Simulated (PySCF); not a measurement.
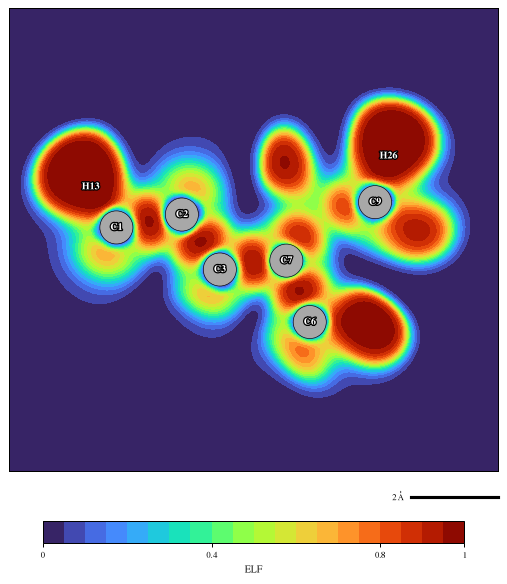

Figure 1: C11H20 (SMILES CC[C@H]1CCCC12CCCC2). Electron localisation function on the plane of atoms C1, C2 and C3. Grey discs cover the atomic cores.

Geometry: PBE0-D3(BJ)/def2-SVP.

All numbers below come from PBE0/pcSseg-1, SCF density, gas phase, non-relativistic (PySCF).

```yaml
atoms:
  - { symbol: C, position_ang: [3.3320, 0.2484, 1.4124] }
  - { symbol: C, position_ang: [1.8447, -0.0497, 1.2910] }
  - { symbol: C, position_ang: [1.3006, 0.1413, -0.1178] }
  - { symbol: C, position_ang: [1.8524, -0.8507, -1.1534] }
  - { symbol: C, position_ang: [0.8075, -0.9050, -2.2871] }
  - { symbol: C, position_ang: [-0.3504, -0.0104, -1.8226] }
  - { symbol: C, position_ang: [-0.2277, 0.0468, -0.2909] }
  - { symbol: C, position_ang: [-0.8897, -1.1813, 0.3573] }
  - { symbol: C, position_ang: [-2.3921, -0.8590, 0.3668] }
  - { symbol: C, position_ang: [-2.4890, 0.6845, 0.3163] }
  - { symbol: C, position_ang: [-1.0396, 1.1840, 0.3310] }
  - { symbol: H, position_ang: [3.9323, -0.4204, 0.7758] }
  - { symbol: H, position_ang: [3.6854, 0.1233, 2.4474] }
  - { symbol: H, position_ang: [3.5571, 1.2830, 1.1063] }
  - { symbol: H, position_ang: [1.6534, -1.0860, 1.6193] }
  - { symbol: H, position_ang: [1.2871, 0.5989, 1.9888] }
  - { symbol: H, position_ang: [1.5761, 1.1634, -0.4442] }
  - { symbol: H, position_ang: [1.9659, -1.8417, -0.6822] }
  - { symbol: H, position_ang: [2.8516, -0.5626, -1.5133] }
  - { symbol: H, position_ang: [0.4656, -1.9385, -2.4506] }
  - { symbol: H, position_ang: [1.2174, -0.5630, -3.2491] }
  - { symbol: H, position_ang: [-0.2259, 1.0105, -2.2217] }
  - { symbol: H, position_ang: [-1.3330, -0.3681, -2.1667] }
  - { symbol: H, position_ang: [-0.6558, -2.1257, -0.1588] }
  - { symbol: H, position_ang: [-0.5255, -1.2847, 1.3918] }
  - { symbol: H, position_ang: [-2.8876, -1.2804, 1.2545] }
  - { symbol: H, position_ang: [-2.8952, -1.3065, -0.5041] }
  - { symbol: H, position_ang: [-3.0782, 1.0975, 1.1487] }
  - { symbol: H, position_ang: [-2.9927, 1.0067, -0.6082] }
  - { symbol: H, position_ang: [-0.7037, 1.3411, 1.3703] }
  - { symbol: H, position_ang: [-0.9016, 2.1392, -0.2004] }
```

What do the fields say about this system?

- Atoms in the plane: C and H.
- C–C (1.52 Å): the ELF peaks at about 0.95 between the atoms, as expected for a covalent bond.
- C–H (1.10 Å): the ELF climbs to about 1 towards the hydrogen, as it does in any bond to H: a covalent bond by its length.

Timing: the PBE0/pcSseg-1 NMR shielding run behind this (31 atoms in its input) took 41 s of wall time on 2 threads of Intel Xeon 6975P-C, with a peak memory of 2.5 GiB. The host was shared, so the time is rough.
